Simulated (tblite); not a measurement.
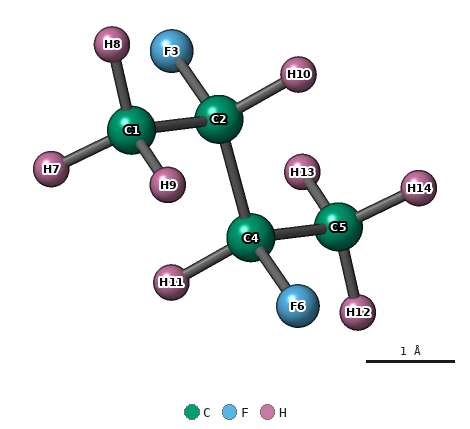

**Figure 1.** The input geometry (ball-and-stick view, seen at a tilt; atoms are numbered from 1 in the order of the input). Bond lengths as drawn: C–C 1.52 to 1.54 Å, C–F 1.38 Å and C–H 1.09 to 1.10 Å.

Molecular dynamics, with input and output: C$_{4}$H$_{8}$F$_{2}$

System: C$_{4}$H$_{8}$F$_{2}$.
Method: GFN2-xTB Langevin dynamics, gas phase (tblite 0.8.0).

It belongs to a series of runs on one base structure; here: constitutional isomer.

**What the program printed**
```
t/fs     T/K      E/eV
    0.0   232.4   -601.84649
   25.0   151.8   -601.46393
   50.0   258.1   -601.43532
   75.0   254.7   -601.34389
  100.0   324.2   -601.50793
  125.0   261.5   -601.39374
  150.0   311.8   -601.45506
  175.0   299.3   -601.31881
  200.0   315.8   -601.22008
  225.0   375.6   -601.28865
  250.0   414.1   -601.49427
  275.0   383.5   -601.46222
  300.0   318.5   -601.41049
  325.0   213.3   -601.28181
  350.0   301.4   -601.34499
  375.0   376.3   -601.37517
  400.0   335.2   -601.28680
  425.0   290.7   -601.23781
  450.0   348.2   -601.17443
  475.0   348.5   -601.29271
  500.0   276.2   -601.18411
  525.0   318.9   -601.31317
  550.0   388.5   -601.15216
  575.0   508.2   -601.35069
  600.0   377.0   -601.13189
  625.0   360.3   -601.21260
  650.0   273.6   -601.11525
  675.0   418.8   -601.37590
  700.0   271.5   -601.31076
  725.0   412.6   -601.35843
  750.0   460.6   -601.16278
  775.0   316.5   -601.29507
  800.0   272.2   -601.22353
  825.0   320.9   -601.39372
  850.0   266.6   -601.39887
  875.0   283.9   -601.44690
  900.0   205.8   -601.30660
  925.0   209.6   -601.19085
  950.0   280.3   -601.19524
  975.0   358.9   -601.37963
 1000.0   278.1   -601.32114
```

**Trajectory as extended XYZ (Å, eV, eV/Å), 7 of the 41 frames kept, from step=0 to step=40**
```
14
Properties=species:S:1:pos:R:3:forces:R:3 step=0 time_fs=0.0 energy=-601.84649 temperature=232.4
C    -1.9334    0.2400    0.2580    0.0035   0.0040  -0.0013
C    -0.4687    0.5867    0.4646   -0.0004   0.0010  -0.0010
F    -0.1265    1.6346   -0.3697    0.0073   0.0004   0.0017
C     0.4690   -0.5867    0.1429   -0.0044  -0.0019   0.0010
C     1.9334   -0.2409    0.3516   -0.0029   0.0020  -0.0021
F     0.1240   -1.6350    0.9755   -0.0024  -0.0043   0.0009
H    -2.1054   -0.0352   -0.7800   -0.0045  -0.0074  -0.0013
H    -2.5550    1.0979    0.5002   -0.0026   0.0001   0.0042
H    -2.2029   -0.5932    0.9002    0.0043   0.0017  -0.0029
H    -0.2843    0.9377    1.4883   -0.0016  -0.0007  -0.0014
H     0.2861   -0.9367   -0.8813   -0.0007   0.0007  -0.0016
H     2.5564   -1.0966    0.1054   -0.0014  -0.0031   0.0053
H     2.2017    0.5944   -0.2882   -0.0009   0.0079  -0.0019
H     2.1048    0.0325    1.3903    0.0067  -0.0005   0.0003
14
Properties=species:S:1:pos:R:3:forces:R:3 step=7 time_fs=175.0 energy=-601.31881 temperature=299.3
C    -2.0332    0.1910   -0.0369   -0.6604   1.1412   2.9549
C    -0.6355    0.4178    0.5323   -0.1656  -0.1265   0.6946
F    -0.0128    1.3915   -0.2200   -0.0837   0.1318  -0.4122
C     0.1811   -0.8699    0.3539    1.8206   1.2896  -0.6413
C     1.6306   -0.5238    0.6698    1.0440  -0.4366   0.9525
F    -0.1855   -1.8115    1.2259   -0.9051  -1.0416   0.4397
H    -2.0045   -0.2976   -0.9454    0.0515  -1.1335  -1.5634
H    -2.3725    1.1903   -0.1864   -0.7654   0.7807  -0.3535
H    -2.7553   -0.2757    0.6956    1.0527   0.2020  -0.7987
H    -0.5731    0.8910    1.5843   -0.4083  -1.1503  -1.1330
H     0.1332   -1.2121   -0.7056   -0.3917  -0.1515   0.6217
H     2.3553   -1.3788    0.5422   -0.9537   0.8221   0.1499
H     1.9711    0.3191    0.1012    0.1608   0.1533  -0.5354
H     1.6465   -0.1738    1.7220    0.2042  -0.4808  -0.3758
14
Properties=species:S:1:pos:R:3:forces:R:3 step=13 time_fs=325.0 energy=-601.28181 temperature=213.3
C    -1.9618   -0.1146   -0.2419   -0.3609   0.7666  -0.3335
C    -0.5484   -0.0274    0.3252   -0.1297   0.1612   2.8154
F     0.0875    0.9999   -0.3476    0.0967  -0.2458   0.5167
C     0.3584   -1.2650    0.3184   -0.5657  -1.3581  -1.9117
C     1.6359   -1.1529    1.1523   -0.8682  -1.6248   0.8042
F    -0.4426   -2.3971    0.6457    0.7703   0.9806   0.0545
H    -1.8847   -0.0758   -1.3422   -0.0494  -0.1455   0.4178
H    -2.5606    0.7958    0.0622    0.7435  -0.9972  -0.1871
H    -2.5106   -1.0093    0.0448    0.2748   0.0933   0.1104
H    -0.5521    0.1701    1.4995   -0.3633   0.6006  -1.9522
H     0.6038   -1.4279   -0.7850    0.1224  -0.1425   1.0566
H     2.2911   -2.0472    1.0232   -0.7135   0.5504   0.1433
H     2.1128   -0.3443    0.7077    1.0991   1.5333  -0.3602
H     1.4698   -0.9839    2.2519   -0.0563  -0.1720  -1.1743
14
Properties=species:S:1:pos:R:3:forces:R:3 step=20 time_fs=500.0 energy=-601.18411 temperature=276.2
C    -1.6028   -0.3206   -0.3809   -0.7836   0.9939   0.6344
C    -0.3181   -0.0457    0.3354    1.6408   1.9368   0.3953
F     0.5567    0.6535   -0.5746   -0.7460  -0.1218   0.8305
C     0.4787   -1.2864    0.6442    1.8608   0.1329   0.4078
C     1.7902   -1.0522    1.5195   -2.8094  -2.4817   0.7519
F    -0.3354   -2.2370    1.1431   -0.2993  -0.6978   0.6834
H    -1.5052   -0.8421   -1.3206    0.4110  -0.2586  -0.0417
H    -2.0274    0.6905   -0.6361   -0.1873  -1.1684   0.5235
H    -2.1604   -0.9508    0.3383   -0.3489   0.6882  -0.6711
H    -0.3835    0.6481    1.2764   -0.2248  -0.9529  -1.5706
H     0.8123   -1.6171   -0.3224    0.2676  -0.6471  -0.7365
H     2.5360   -1.8460    1.3456   -0.7130   0.1154   0.4774
H     2.1929   -0.1950    1.1688    1.2295   2.7742  -0.8432
H     1.4390   -0.9399    2.5770    0.7025  -0.3133  -0.8411
14
Properties=species:S:1:pos:R:3:forces:R:3 step=27 time_fs=675.0 energy=-601.37590 temperature=418.8
C    -1.1324   -0.3065   -1.0189   -0.0520   1.2195  -0.3672
C    -0.1690    0.0583    0.1128   -1.3963   0.3497   0.4003
F     0.9478    0.7227   -0.3979   -0.8483  -0.2087   0.4437
C     0.2625   -1.1992    0.8264   -0.2540  -1.3819  -0.3296
C     1.3721   -0.9769    1.7916   -0.5739  -1.6543   1.4238
F    -0.8313   -1.6846    1.5431   -0.1315   0.1361  -0.2794
H    -0.6963   -1.1033   -1.5911   -0.2111  -0.5552  -0.1248
H    -1.2343    0.5304   -1.7012    0.3760   0.4257  -0.2005
H    -2.1727   -0.4462   -0.7325    0.3757  -0.6730   0.5045
H    -0.7265    0.6589    0.9159    0.9950  -0.0145  -1.1093
H     0.4933   -2.0220    0.1125   -0.0260   0.4151   0.1326
H     2.0120   -1.8434    1.8612    0.4449  -0.0288  -0.2263
H     1.8615   -0.1013    1.5781    1.4752   1.7540  -0.5178
H     0.9422   -0.8882    2.7843   -0.1736   0.2162   0.2500
14
Properties=species:S:1:pos:R:3:forces:R:3 step=33 time_fs=825.0 energy=-601.39372 temperature=320.9
C    -1.0492   -0.5570   -0.9109    0.5751  -1.1034   0.0371
C    -0.0782   -0.0754    0.1488   -0.8494   1.0435   1.1448
F     1.0555    0.5162   -0.4067   -0.6256  -0.3856   0.3640
C     0.3513   -1.1625    1.1469    0.1667  -0.8951  -0.8412
C     1.2413   -0.7362    2.2686    1.7526   0.1699   1.2357
F    -0.7830   -1.8106    1.6747    0.4567   0.6788  -0.3085
H    -0.6606   -1.4933   -1.3495   -0.2340   0.3821  -0.0148
H    -1.1527    0.1821   -1.6866   -0.1504   0.1902  -0.1238
H    -1.9960   -0.7801   -0.4207    0.0464   0.1051  -0.2161
H    -0.6496    0.6891    0.7478    0.7943   0.0198  -0.4249
H     0.8380   -1.9218    0.5346    0.2263  -0.4665  -0.0151
H     1.2918   -1.4791    3.0527   -1.0073  -0.4997   0.3528
H     2.3677   -0.7119    2.1484   -1.2910   0.6516  -1.1148
H     0.8893    0.1881    2.7181    0.1397   0.1094  -0.0752
14
Properties=species:S:1:pos:R:3:forces:R:3 step=40 time_fs=1000.0 energy=-601.32114 temperature=278.1
C    -1.2597   -0.0464   -0.6029    0.6160  -0.2254  -0.4474
C    -0.0040    0.0468    0.2379    1.4280   0.4802   0.5634
F     1.1996    0.3313   -0.5108   -1.5078  -0.2097   0.3849
C     0.3163   -1.2662    0.9817   -0.0297   0.6533   1.5694
C     1.3181   -1.0236    2.1538    0.7037  -0.9462  -0.9677
F    -0.8779   -1.6023    1.6467    0.2519  -0.2573  -0.4511
H    -0.8662   -0.1646   -1.6239   -0.7467  -0.2371   0.1512
H    -1.8031    0.8834   -0.5250   -0.2370   0.0700  -0.1717
H    -1.9003   -0.8841   -0.2580    0.5192   0.5625  -0.4974
H    -0.0714    0.9283    0.9482    0.1770  -1.0012  -0.4071
H     0.5732   -2.1318    0.3680   -0.0482   0.3179  -0.2789
H     1.8546   -1.9916    2.4202   -0.7254   1.3479  -0.2121
H     2.0599   -0.2221    1.9649   -0.4752  -0.6716  -0.1547
H     0.6521   -0.7026    2.9235    0.0740   0.1167   0.9191
```

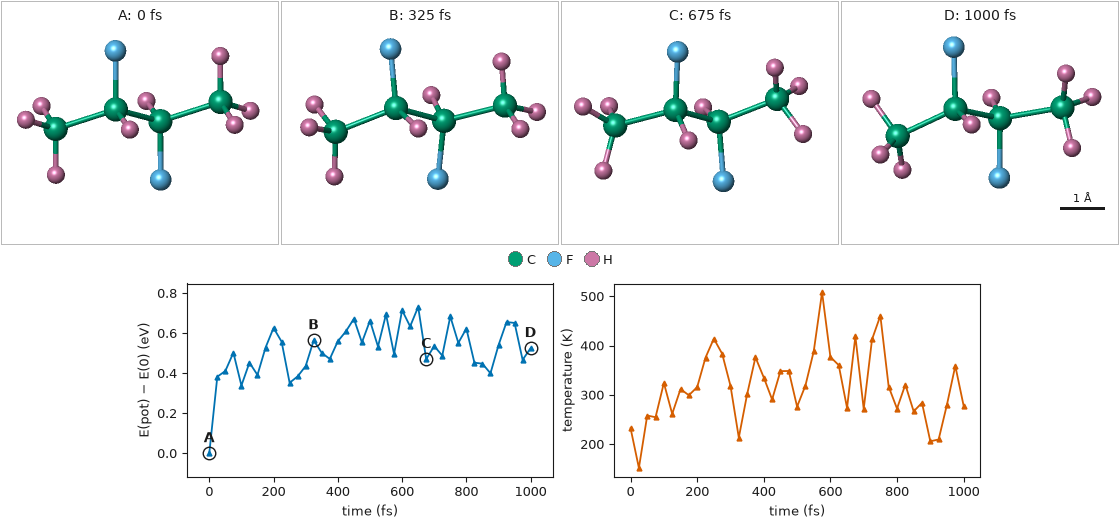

**Figure 2.** Frames of the molecular dynamics (ball-and-stick, seen at a tilt) above the curves, on which the letters mark them. The trajectory kept here has 41 frames over 1000 fs. The temperature starts at 232 K, ranges from 152 to 508 K and averages 327 K over the second half. The potential energy ends 0.525 eV above its first value. After an unweighted best fit of the last frame on the first, the root-mean-square displacement is 0.38 Å, and H8 has moved furthest (0.62 Å).

The run was set up as follows.

**Input**
```
{"job": {"kind": "md", "xc": "GFN2-xTB", "basis": "xTB", "temperature": 300, "steps": 2000, "every": 50}, "charge": 0, "multiplicity": 1}
C     -1.933373     0.240040     0.258011
C     -0.468749     0.586673     0.464612
F     -0.126500     1.634586    -0.369664
C      0.469032    -0.586739     0.142936
C      1.933375    -0.240858     0.351596
F      0.124030    -1.635041     0.975464
H     -2.105357    -0.035181    -0.780036
H     -2.554986     1.097892     0.500250
H     -2.202858    -0.593200     0.900225
H     -0.284319     0.937748     1.488259
H      0.286094    -0.936673    -0.881274
H      2.556391    -1.096573     0.105402
H      2.201747     0.594355    -0.288181
H      2.104795     0.032500     1.390258
```

The first line tells a small driver script what to run in tblite; the rest is the geometry in Å.

Run as:
```bash
OMP_NUM_THREADS=1 python <driver script> task.json out
```

**Key numbers**

- outcome: finished
- mean temperature over the second half: 327 K
- trajectory: 41 frames kept, 1000 fs
- hardware: 1 CPU thread, shared host
- wall time: 23 s
- peak memory: 0.18 GiB

Hardware used: one thread of Intel Xeon at 2.5 GHz. The machine was shared with other jobs.
